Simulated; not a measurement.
**Geometry relaxation of CoPb2TeO6 (part 1 of 2)**

CoPb2TeO6 (10 atoms in the cell), computed with DFT PBE+U, scalar-relativistic, plane waves, PAW, Ueff = 3.3 eV on Co d, spin-polarised.

Figures and captions count atoms from 1; the log counts them from 0 in places.

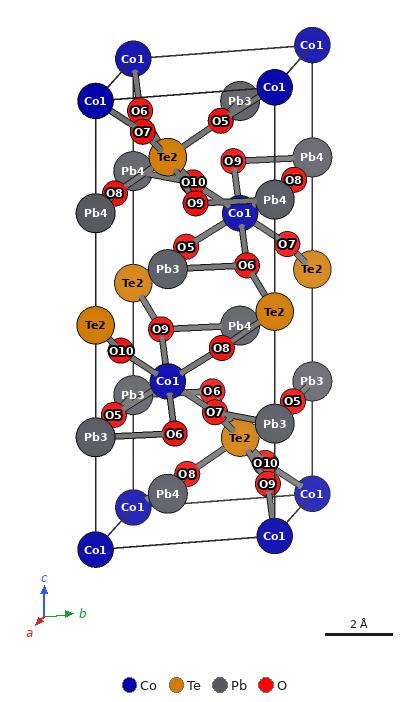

Fig. 1: The structure as given in the input (ball-and-stick view of the cell 3 times as large as that of the calculation, set on its symmetry axes, seen slightly off an axis; atoms are numbered from 1 in the order of the input). Near neighbours in the crystal (not all of them lie inside the picture): Co has 6 O at 2.14 Å; Te has 6 O at 1.94 Å; Pb has 3 O at 2.48 Å; O has 1 Co at 2.14 Å, 1 Pb at 2.48 Å and 1 Te at 1.94 Å.

## Input
```yaml
crystal:
  lattice:
    - [2.8391000006, 1.6391551496, 4.6184]
    - [-2.8391000006, 1.6391551496, 4.6184]
    - [0.0, -3.2783102993, 4.6184]
  atoms:
    - { symbol: Co, position: [1.0, 0.0, 0.0], spin: 2.85 }
    - { symbol: Te, position: [0.5, 0.5, 0.5] }
    - { symbol: Pb, position: [0.250358, 0.250358, 0.250358] }
    - { symbol: Pb, position: [0.749642, 0.749642, 0.749642] }
    - { symbol: O, position: [0.673808, 0.801503, 0.265281] }
    - { symbol: O, position: [0.265281, 0.673808, 0.801503] }
    - { symbol: O, position: [0.801503, 0.265281, 0.673808] }
    - { symbol: O, position: [0.326192, 0.198497, 0.734719] }
    - { symbol: O, position: [0.734719, 0.326192, 0.198497] }
    - { symbol: O, position: [0.198497, 0.734719, 0.326192] }
basis:
  ecutwfc: 420
  ecutrho_ratio: 4
kpoints:
  mp_grid: { grid: [4, 4, 4] }
hamiltonian:
  xc: pbe
  hubbard: { sites: [{ species: Co, l: d, u_eff: 3.3 }] }
scf:
  occupations: { method: gaussian, width: 0.05 }
  lower_state_search: "off"
output:
  forces: true
  stress: true
  eigenvalues: true
  populations: true
magnetization:
  spin_polarized: true
relax:
  f_tol: 0.04
  max_steps: 40
  cell: { stress_tol: 0.4, fix: [volume] }
checkpoint:
  read: start.run
  write: ck
  compress: false
  write_wavefunctions: false
  write_every: 100000
```

Machine: 8 threads of Arm Neoverse V1, 24 GiB of memory available, shared host.

Command:
```bash
dft run input.yaml --threads 8 --pin off --max-ram 22528MiB --backend cpu --events-out ev --progress --plain --runs-dir out
```

## Log
```
Warning: checkpoint.read: spin seed differs: saved 2a8f85cac6ed…, current de41974912c6…; the loaded state replaces the seed-built initial guess (but the starting_ns of a DFT+U solve that opens without the state's occupation matrices), so the run may converge into the producing seed's basin, or, where the symmetry group that follows from this deck's starting moments and starting_ns does not hold the saved magnetisation, lose that magnetisation at its first build. Where atoms have moved since the state was saved, this difference can also decide whether moments are moved with them. A self-consistent run of this deck without the state starts from its starting moments and, under a DFT+U term, its starting_ns
Co: projections on atomic orbitals take those of the free atom [Ne] 3s2 3p6 3d7 4s2, of charge +0.00 (hamiltonian.pseudopotentials.projection_atoms); the dataset's partial waves leave at most 1.4e-6 of an orbital's norm unspanned inside its sphere
Te: projections on atomic orbitals take those of the free atom [Kr] 4d10 5s2 5p4, of charge +0.00 (hamiltonian.pseudopotentials.projection_atoms); the dataset's partial waves leave at most 7.8e-6 of an orbital's norm unspanned inside its sphere
Pb: projections on atomic orbitals take those of the free atom [Xe 4f14] 5d10 6s2 6p2, of charge +0.00 (hamiltonian.pseudopotentials.projection_atoms); the dataset's partial waves leave at most 2.1e-5 of an orbital's norm unspanned inside its sphere
O: projections on atomic orbitals take those of the free atom [He] 2s2 2p4, of charge +0.00 (hamiltonian.pseudopotentials.projection_atoms); the dataset's partial waves leave at most 1.9e-8 of an orbital's norm unspanned inside its sphere
Engine: dft, aarch64-unknown-linux-gnu
Pseudopotentials: kind: paw
Pseudopotential: Co, paw, valence charge 17, recommended cutoff 420 eV (normal), Co.paw
Pseudopotential: Te, paw, valence charge 16, recommended cutoff 420 eV (normal), Te.paw
Pseudopotential: Pb, paw, valence charge 14, recommended cutoff 420 eV (normal), Pb.paw
Pseudopotential: O, paw, valence charge 6, recommended cutoff 420 eV (normal), O.paw
Functional definition: PBE
  parameter kappa = 0.804
  parameter beta = 0.06672455060314922
  exchange = pbe_x(kappa = kappa, mu = beta*pi^2/3)
  correlation = pbe_c(beta = beta)
Crystal: 10 atoms, lattice volume = 128.957 Å³
Basis set: ecut = 420 eV, 2559 PW (Γ), exchange–correlation on 80×80×80 points (8 copies of the dense FFT grid, shifted against one another)
Bands: 60, of which v1, the nominal top of the filled ones, is band 49 counted from 1 (48 counted from 0)
Symmetry: 6 space group operations
Space group: R-3 (ITA 148), of the structure as read, at distance tolerance 5.1e-5 Å
Magnetic group: BNS 148.17 (UNI 1247), of the structure as read, at distance tolerance 5.1e-5 Å
k-points: 14 of 64
Non-local potential: Co, projectors of the file, l = 0: 3, l = 1: 2, l = 2: 3, l = 3: 1
Non-local potential: Te, projectors of the file, l = 0: 2, l = 1: 2, l = 2: 2, l = 3: 2
Non-local potential: Pb, projectors of the file, l = 0: 2, l = 1: 2, l = 2: 2, l = 3: 2
Non-local potential: O, projectors of the file, l = 0: 2, l = 1: 2, l = 2: 1
PAW form: soft (Blöchl's): semilocal exchange-correlation on the pseudo side does not see the compensation charge
PAW one-centre angular grid: Co, 590 points (default); XC on 64 Gauss nodes
PAW one-centre angular grid: Te, 590 points (default); XC on 64 Gauss nodes
PAW one-centre angular grid: Pb, 590 points (default); XC on 64 Gauss nodes
PAW one-centre angular grid: O, 110 points (default); XC on 64 Gauss nodes
Initial density: read from a saved state, or passed on in memory by an earlier SCF of this step, an earlier step, the calling program or the single point that the run made first
Starting moments: Σ|m| = 2.85 μB on 1 of 10 sites; this step starts from the density that it was given
Initial wavefunctions: pseudopotential atomic-orbital guess
Functional: x = pbe(κ = 0.804, μ = 0.2195149727645171), c = pbe(β = 0.06672455060314922)
iter 1 solved again at ethr=7.00e-8 eV; its pass at ethr=3.10e-3 eV (dr2=6.79e-5 eV) is discarded
SCF iter   1: F=—  HF=-39317.440566 eV  |F-HF|=—  |Δ(HF+E_count)|=         —  Δρ=4.79e-6 (↑2.41e-6 ↓4.79e-6)  dr2=2.02e-8  dr2_m=4.79e-9  M=3.000 μB ∫|m|=3.037 μB  β_m=0.30  ethr=7.00e-8  ⟨swp⟩=3.7  Hψ=12303  notcnv=0
preconditioner: auto → Resta (q_TF=auto, 2.602 Å⁻¹)  ε∞=5.1  [insulator: Δε(μ)=1.966 eV  Ē_g=14.340 eV  σ=0.050 eV  W_gap=1.00  n_scr=44 (ndim 8)  ℏωp=29.1 eV  f_vac=0.000  D(μ)=0.00/eV (n_scr^D=0)  ε∞_Penn≈5.1]
spin=Collinear: Resta preconditioning applied to the charge; magnetization (m = ρ↑ − ρ↓) channel mixes plain (no charge-response kernel on spin).
SCF iter   2: F=-39317.440566 eV  HF=-39317.440566 eV  |F-HF|=1.57e-8  |Δ(HF+E_count)|=   1.48e-8  Δρ=4.14e-6 (↑1.64e-6 ↓4.14e-6)  dr2=1.24e-8  dr2_m=4.01e-9  M=3.000 μB ∫|m|=3.037 μB  ethr=2.08e-11  ⟨swp⟩=8.4  Hψ=7654  notcnv=0
SCF 1 converged in 2 iterations: F = -39317.440566 eV  dr2 = 1.24e-8
  greatest PAW one-centre occupation: 1.004 electrons in one spin orbital (limit 2), on the Co atom at site 0 (counted from 0), in its partial waves of l = 1
relax step   1: F+E_penalty+E_count = -39317.44056617 eV  Δ(F+E_penalty+E_count) = +0.000e0 eV  max|allowed force component| = 3.694e-1 eV/Å  Δτ_max = 0.0000 Å  P = +6.872 GPa  Ω = 128.957 Å³  fix = [volume]  reactions: volume +6.872 GPa  (2 SCF iters, dr2 threshold 1.00e-7 eV, accepted)
Basis set: ecut = 420 eV, 2535 PW (Γ), exchange–correlation on 80×80×80 points (8 copies of the dense FFT grid, shifted against one another)
Initial density: handed on by an earlier stage of this run
Initial wavefunctions: those handed on with the density
iter 1 solved again at ethr=1.54e-5 eV; its pass at ethr=3.10e-3 eV (dr2=1.49e-2 eV) is discarded
SCF iter   1: F=—  HF=-39317.493563 eV  |F-HF|=—  |Δ(HF+E_count)|=         —  Δρ=3.43e-3 (↑2.78e-3 ↓3.43e-3)  dr2=1.54e-2  dr2_m=1.02e-3  M=3.000 μB ∫|m|=3.037 μB  β_m=0.30  ethr=1.54e-5  ⟨swp⟩=3.2  Hψ=8892  notcnv=0
preconditioner: auto → Resta (q_TF=auto, 2.602 Å⁻¹)  ε∞=5.1  [insulator: Δε(μ)=1.899 eV  Ē_g=14.277 eV  σ=0.050 eV  W_gap=1.00  n_scr=44 (ndim 8)  ℏωp=29.1 eV  f_vac=0.000  D(μ)=0.00/eV (n_scr^D=0)  ε∞_Penn≈5.1]
spin=Collinear: Resta preconditioning applied to the charge; magnetization (m = ρ↑ − ρ↓) channel mixes plain (no charge-response kernel on spin).
SCF iter   2: F=—  HF=-39317.493719 eV  |F-HF|=—  |Δ(HF+E_count)|=   1.56e-4  Δρ=2.43e-3 (↑1.99e-3 ↓2.43e-3)  dr2=8.06e-3  dr2_m=5.40e-4  M=3.000 μB ∫|m|=3.038 μB  β_m=0.65  ethr=1.54e-5  ⟨swp⟩=1.5  Hψ=1698  notcnv=0
SCF iter   3: F=—  HF=-39317.494619 eV  |F-HF|=—  |Δ(HF+E_count)|=   8.99e-4  Δρ=7.15e-4 (↑6.21e-4 ↓7.15e-4)  dr2=1.36e-3  dr2_m=2.76e-5  M=3.000 μB ∫|m|=3.037 μB  β_m=0.58  ethr=8.31e-6  ⟨swp⟩=2.4  Hψ=3091  notcnv=0
SCF iter   4: F=—  HF=-39317.494412 eV  |F-HF|=—  |Δ(HF+E_count)|=   2.06e-4  Δρ=2.75e-4 (↑1.65e-4 ↓2.75e-4)  dr2=7.43e-5  dr2_m=1.26e-5  M=3.000 μB ∫|m|=3.038 μB  β_m=0.79  ethr=1.40e-6  ⟨swp⟩=2.0  Hψ=3096  notcnv=0
SCF iter   5: F=—  HF=-39317.494563 eV  |F-HF|=—  |Δ(HF+E_count)|=   1.51e-4  Δρ=1.62e-4 (↑8.98e-5 ↓1.62e-4)  dr2=2.57e-5  dr2_m=5.92e-6  M=3.000 μB ∫|m|=3.038 μB  β_m=0.89  ethr=7.66e-8  ⟨swp⟩=2.0  Hψ=3038  notcnv=0
SCF iter   6: F=—  HF=-39317.494661 eV  |F-HF|=—  |Δ(HF+E_count)|=   9.74e-5  Δρ=1.14e-4 (↑4.92e-5 ↓1.14e-4)  dr2=1.24e-5  dr2_m=2.91e-6  M=3.000 μB ∫|m|=3.038 μB  β_m=0.95  ethr=2.65e-8  ⟨swp⟩=2.0  Hψ=3038  notcnv=0
SCF iter   7: F=—  HF=-39317.494748 eV  |F-HF|=—  |Δ(HF+E_count)|=   8.74e-5  Δρ=6.29e-5 (↑3.06e-5 ↓6.29e-5)  dr2=3.81e-6  dr2_m=9.05e-7  M=3.000 μB ∫|m|=3.038 μB  β_m=0.97  ethr=1.27e-8  ⟨swp⟩=2.0  Hψ=3038  notcnv=0
SCF iter   8: F=—  HF=-39317.494776 eV  |F-HF|=—  |Δ(HF+E_count)|=   2.77e-5  Δρ=3.93e-5 (↑1.76e-5 ↓3.93e-5)  dr2=1.51e-6  dr2_m=3.31e-7  M=3.000 μB ∫|m|=3.038 μB  β_m=0.99  ethr=3.93e-9  ⟨swp⟩=2.0  Hψ=3040  notcnv=0
SCF iter   9: F=-39317.494780 eV  HF=-39317.494780 eV  |F-HF|=7.35e-8  |Δ(HF+E_count)|=   4.35e-6  Δρ=1.82e-5 (↑4.96e-6 ↓1.82e-5)  dr2=3.16e-7  dr2_m=7.76e-8  M=3.000 μB ∫|m|=3.038 μB  ethr=1.03e-9  ⟨swp⟩=6.2  Hψ=7430  notcnv=0
SCF 2 converged in 9 iterations: F = -39317.494780 eV  dr2 = 3.16e-7
relax step   2: F+E_penalty+E_count = -39317.49478016 eV  Δ(F+E_penalty+E_count) = -5.421e-2 eV  max|allowed force component| = 1.600e-1 eV/Å  Δτ_max = 0.0359 Å  P = +5.673 GPa  Ω = 128.957 Å³  energy of the carried Pulay correction = +1.587e-16 eV  fix = [volume]  reactions: volume +5.673 GPa  (9 SCF iters, dr2 threshold 1.00e-6 eV, accepted)
Basis set: ecut = 420 eV, 2547 PW (Γ), exchange–correlation on 80×80×80 points (8 copies of the dense FFT grid, shifted against one another)
iter 1 solved again at ethr=4.69e-6 eV; its pass at ethr=3.10e-3 eV (dr2=4.55e-3 eV) is discarded
SCF iter   1: F=—  HF=-39317.514905 eV  |F-HF|=—  |Δ(HF+E_count)|=         —  Δρ=1.79e-3 (↑1.58e-3 ↓1.79e-3)  dr2=4.61e-3  dr2_m=1.74e-4  M=3.000 μB ∫|m|=3.037 μB  β_m=0.30  ethr=4.69e-6  ⟨swp⟩=2.6  Hψ=8005  notcnv=0
preconditioner: auto → Resta (q_TF=auto, 2.602 Å⁻¹)  ε∞=5.2  [insulator: Δε(μ)=1.859 eV  Ē_g=14.262 eV  σ=0.050 eV  W_gap=1.00  n_scr=44 (ndim 8)  ℏωp=29.1 eV  f_vac=0.000  D(μ)=0.00/eV (n_scr^D=0)  ε∞_Penn≈5.2]
spin=Collinear: Resta preconditioning applied to the charge; magnetization (m = ρ↑ − ρ↓) channel mixes plain (no charge-response kernel on spin).
SCF iter   2: F=—  HF=-39317.514828 eV  |F-HF|=—  |Δ(HF+E_count)|=   7.74e-5  Δρ=1.30e-3 (↑1.14e-3 ↓1.30e-3)  dr2=2.59e-3  dr2_m=9.55e-5  M=3.000 μB ∫|m|=3.037 μB  β_m=0.65  ethr=4.69e-6  ⟨swp⟩=1.0  Hψ=1680  notcnv=0
SCF iter   3: F=—  HF=-39317.514764 eV  |F-HF|=—  |Δ(HF+E_count)|=   6.34e-5  Δρ=1.49e-4 (↑1.01e-4 ↓1.49e-4)  dr2=4.09e-5  dr2_m=3.75e-6  M=3.000 μB ∫|m|=3.037 μB  β_m=0.82  ethr=2.67e-6  ⟨swp⟩=2.4  Hψ=3029  notcnv=0
SCF iter   4: F=—  HF=-39317.514813 eV  |F-HF|=—  |Δ(HF+E_count)|=   4.88e-5  Δρ=9.66e-5 (↑5.23e-5 ↓9.66e-5)  dr2=1.14e-5  dr2_m=1.81e-6  M=3.000 μB ∫|m|=3.037 μB  β_m=0.91  ethr=4.22e-8  ⟨swp⟩=2.0  Hψ=2786  notcnv=0
SCF iter   5: F=—  HF=-39317.514838 eV  |F-HF|=—  |Δ(HF+E_count)|=   2.47e-5  Δρ=8.25e-5 (↑4.80e-5 ↓8.25e-5)  dr2=9.91e-6  dr2_m=1.09e-6  M=3.000 μB ∫|m|=3.037 μB  β_m=0.96  ethr=1.18e-8  ⟨swp⟩=2.0  Hψ=3038  notcnv=0
SCF iter   6: F=—  HF=-39317.514860 eV  |F-HF|=—  |Δ(HF+E_count)|=   2.19e-5  Δρ=6.43e-5 (↑4.63e-5 ↓6.43e-5)  dr2=6.52e-6  dr2_m=5.04e-7  M=3.000 μB ∫|m|=3.037 μB  β_m=0.98  ethr=1.02e-8  ⟨swp⟩=2.0  Hψ=3038  notcnv=0
SCF iter   7: F=—  HF=-39317.514873 eV  |F-HF|=—  |Δ(HF+E_count)|=   1.31e-5  Δρ=5.27e-5 (↑5.19e-5 ↓5.27e-5)  dr2=6.94e-6  dr2_m=2.37e-7  M=3.000 μB ∫|m|=3.037 μB  β_m=0.84  ethr=6.72e-9  ⟨swp⟩=2.0  Hψ=3036  notcnv=0
SCF iter   8: F=-39317.514878 eV  HF=-39317.514877 eV  |F-HF|=3.05e-7  |Δ(HF+E_count)|=   4.60e-6  Δρ=1.77e-5 (↑5.17e-6 ↓1.77e-5)  dr2=1.65e-7  dr2_m=7.80e-8  M=3.000 μB ∫|m|=3.037 μB  ethr=1.03e-9  ⟨swp⟩=3.8  Hψ=7430  notcnv=0
SCF 3 converged in 8 iterations: F = -39317.514878 eV  dr2 = 1.65e-7
relax step   3: F+E_penalty+E_count = -39317.51487776 eV  Δ(F+E_penalty+E_count) = -2.010e-2 eV  max|allowed force component| = 5.055e-2 eV/Å  Δτ_max = 0.0212 Å  P = +5.330 GPa  Ω = 128.957 Å³  fix = [volume]  reactions: volume +5.330 GPa  (8 SCF iters, dr2 threshold 1.00e-6 eV, accepted)
iter 1 solved again at ethr=6.28e-7 eV; its pass at ethr=3.10e-3 eV (dr2=6.09e-4 eV) is discarded
SCF iter   1: F=—  HF=-39317.516575 eV  |F-HF|=—  |Δ(HF+E_count)|=         —  Δρ=6.15e-4 (↑5.58e-4 ↓6.15e-4)  dr2=6.33e-4  dr2_m=1.44e-5  M=3.000 μB ∫|m|=3.037 μB  β_m=0.30  ethr=6.28e-7  ⟨swp⟩=2.6  Hψ=7263  notcnv=0
preconditioner: auto → Resta (q_TF=auto, 2.602 Å⁻¹)  ε∞=5.2  [insulator: Δε(μ)=1.857 eV  Ē_g=14.262 eV  σ=0.050 eV  W_gap=1.00  n_scr=44 (ndim 8)  ℏωp=29.1 eV  f_vac=0.000  D(μ)=0.00/eV (n_scr^D=0)  ε∞_Penn≈5.2]
spin=Collinear: Resta preconditioning applied to the charge; magnetization (m = ρ↑ − ρ↓) channel mixes plain (no charge-response kernel on spin).
SCF iter   2: F=—  HF=-39317.516562 eV  |F-HF|=—  |Δ(HF+E_count)|=   1.23e-5  Δρ=4.43e-4 (↑4.00e-4 ↓4.43e-4)  dr2=3.22e-4  dr2_m=8.46e-6  M=3.000 μB ∫|m|=3.037 μB  β_m=0.65  ethr=6.28e-7  ⟨swp⟩=1.0  Hψ=1680  notcnv=0
SCF iter   3: F=—  HF=-39317.516572 eV  |F-HF|=—  |Δ(HF+E_count)|=   1.00e-5  Δρ=9.95e-5 (↑7.44e-5 ↓9.95e-5)  dr2=2.53e-5  dr2_m=8.50e-7  M=3.000 μB ∫|m|=3.037 μB  β_m=0.63  ethr=3.32e-7  ⟨swp⟩=2.2  Hψ=2800  notcnv=0
SCF iter   4: F=—  HF=-39317.516570 eV  |F-HF|=—  |Δ(HF+E_count)|=   2.32e-6  Δρ=4.87e-5 (↑2.76e-5 ↓4.87e-5)  dr2=3.57e-6  dr2_m=4.91e-7  M=3.000 μB ∫|m|=3.037 μB  β_m=0.81  ethr=2.61e-8  ⟨swp⟩=2.0  Hψ=3010  notcnv=0
SCF iter   5: F=—  HF=-39317.516577 eV  |F-HF|=—  |Δ(HF+E_count)|=   6.55e-6  Δρ=4.09e-5 (↑2.92e-5 ↓4.09e-5)  dr2=2.47e-6  dr2_m=2.55e-7  M=3.000 μB ∫|m|=3.037 μB  β_m=0.84  ethr=3.68e-9  ⟨swp⟩=2.0  Hψ=3038  notcnv=0
SCF iter   6: F=—  HF=-39317.516580 eV  |F-HF|=—  |Δ(HF+E_count)|=   3.18e-6  Δρ=2.37e-5 (↑1.15e-5 ↓2.37e-5)  dr2=4.26e-7  dr2_m=1.31e-7  M=3.000 μB ∫|m|=3.037 μB  β_m=0.92  ethr=2.55e-9  ⟨swp⟩=2.0  Hψ=3036  notcnv=0
SCF iter   7: F=—  HF=-39317.516583 eV  |F-HF|=—  |Δ(HF+E_count)|=   3.49e-6  Δρ=1.36e-5 (↑4.08e-6 ↓1.36e-5)  dr2=1.43e-7  dr2_m=4.92e-8  M=3.000 μB ∫|m|=3.037 μB  β_m=0.96  ethr=1.65e-10  ⟨swp⟩=5.7  Hψ=7134  notcnv=0
SCF iter   8: F=-39317.516585 eV  HF=-39317.516585 eV  |F-HF|=3.85e-8  |Δ(HF+E_count)|=   1.88e-6  Δρ=7.05e-6 (↑2.52e-6 ↓7.05e-6)  dr2=3.05e-8  dr2_m=1.24e-8  M=3.000 μB ∫|m|=3.037 μB  ethr=1.48e-10  ⟨swp⟩=4.8  Hψ=6171  notcnv=0
SCF 4 converged in 8 iterations: F = -39317.516585 eV  dr2 = 3.05e-8
relax step   4: F+E_penalty+E_count = -39317.51658515 eV  Δ(F+E_penalty+E_count) = -1.707e-3 eV  max|allowed force component| = 3.751e-2 eV/Å  Δτ_max = 0.0147 Å  P = +5.311 GPa  Ω = 128.957 Å³  energy of the carried Pulay correction = -2.380e-16 eV  fix = [volume]  reactions: volume +5.311 GPa  (8 SCF iters, dr2 threshold 1.60e-7 eV, accepted)
Initial wavefunctions: pseudopotential atomic-orbital guess (no wavefunctions were taken with the density)
iter 1 solved again at ethr=6.47e-8 eV; its pass at ethr=3.10e-3 eV (dr2=6.28e-5 eV) is discarded
SCF iter   1: F=—  HF=-39317.516880 eV  |F-HF|=—  |Δ(HF+E_count)|=         —  Δρ=9.81e-5 (↑9.81e-5 ↓7.89e-5)  dr2=1.40e-6  dr2_m=2.06e-6  M=3.000 μB ∫|m|=3.037 μB  β_m=0.30  ethr=6.47e-8  ⟨swp⟩=3.8  Hψ=12226  notcnv=0
spin=Collinear: Resta preconditioning applied to the charge; magnetization (m = ρ↑ − ρ↓) channel mixes plain (no charge-response kernel on spin).
SCF iter   2: F=—  HF=-39317.517068 eV  |F-HF|=—  |Δ(HF+E_count)|=   1.87e-4  Δρ=6.91e-5 (↑6.91e-5 ↓5.58e-5)  dr2=6.97e-7  dr2_m=1.01e-6  M=3.000 μB ∫|m|=3.037 μB  β_m=0.65  ethr=1.44e-9  ⟨swp⟩=2.0  Hψ=2373  notcnv=0
SCF iter   3: F=—  HF=-39317.517252 eV  |F-HF|=—  |Δ(HF+E_count)|=   1.84e-4  Δρ=4.71e-6 (↑3.22e-6 ↓4.71e-6)  dr2=2.45e-8  dr2_m=3.94e-9  M=3.000 μB ∫|m|=3.037 μB  β_m=0.64  ethr=7.18e-10  ⟨swp⟩=2.0  Hψ=2786  notcnv=0
SCF iter   4: F=—  HF=-39317.517252 eV  |F-HF|=—  |Δ(HF+E_count)|=   2.07e-8  Δρ=3.35e-6 (↑1.01e-6 ↓3.35e-6)  dr2=5.16e-9  dr2_m=3.00e-9  M=3.000 μB ∫|m|=3.037 μB  β_m=0.82  ethr=6.60e-12  ⟨swp⟩=6.4  Hψ=7084  notcnv=0
SCF iter   5: F=—  HF=-39317.517252 eV  |F-HF|=—  |Δ(HF+E_count)|=   4.62e-8  Δρ=2.87e-6 (↑1.70e-6 ↓2.87e-6)  dr2=1.25e-8  dr2_m=1.29e-9  M=3.000 μB ∫|m|=3.037 μB  β_m=0.90  ethr=5.32e-12  ⟨swp⟩=4.1  Hψ=5491  notcnv=0
SCF iter   6: F=-39317.517252 eV  HF=-39317.517252 eV  |F-HF|=1.59e-9  |Δ(HF+E_count)|=   2.79e-8  Δρ=1.40e-6 (↑6.76e-7 ↓1.40e-6)  dr2=1.83e-9  dr2_m=3.98e-10  M=3.000 μB ∫|m|=3.037 μB  ethr=5.32e-12  ⟨swp⟩=2.2  Hψ=5859  notcnv=0
SCF 5 converged in 6 iterations: F = -39317.517252 eV  dr2 = 1.83e-9
relax step   5: F+E_penalty+E_count = -39317.51725201 eV  Δ(F+E_penalty+E_count) = -6.669e-4 eV  max|allowed force component| = 3.790e-2 eV/Å  Δτ_max = 0.0000 Å  P = +5.315 GPa  Ω = 128.957 Å³  fix = [volume]  reactions: volume +5.315 GPa  stress off target by 1.35e-1 GPa on what of the cell is left free  SCF on the basis re-selected at this cell (its energy is not comparable with the rows above)  (6 SCF iters)
```

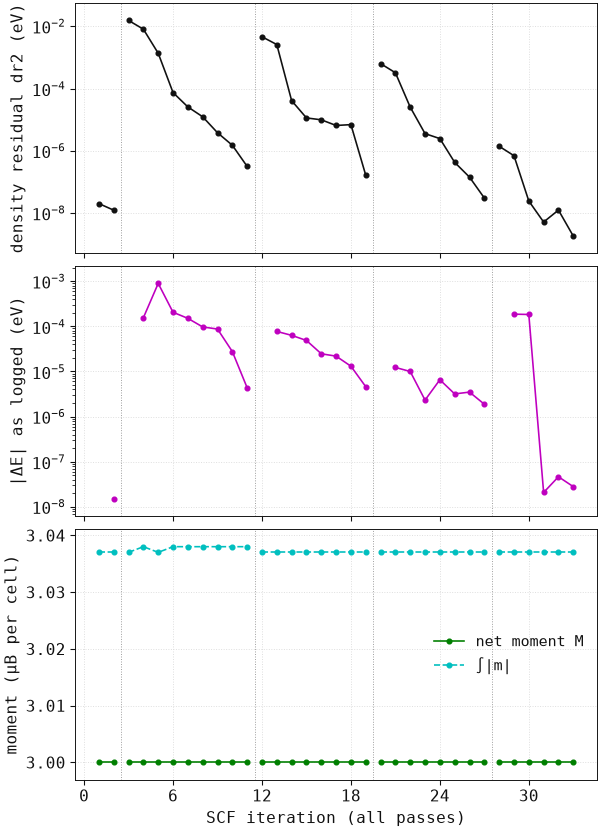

Fig. 2: Convergence of the self-consistent field: density residual dr2, size of the energy change and magnetic moment against the SCF iteration. The dotted lines part the SCF passes of the relaxation: geometry steps, rejected trials and re-solves on a re-selected basis. The 5 passes take 2 to 9 iterations each, 33 in all. The net moment stays at 3.0 μB per cell.

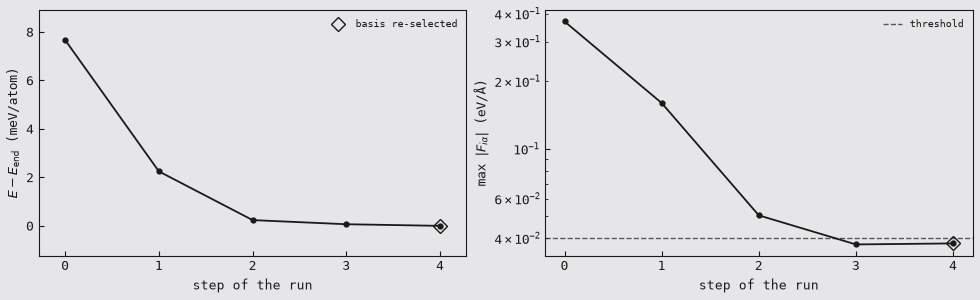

Fig. 3: Progress of the relaxation, step by step (the first geometry is step 0 here and step 1 in the log).

The PBE+U fixed-volume relaxation behind this (10 atoms in its input) took 14 s on 8 threads of Arm Neoverse V1. The machine was shared, and the program was a development build.
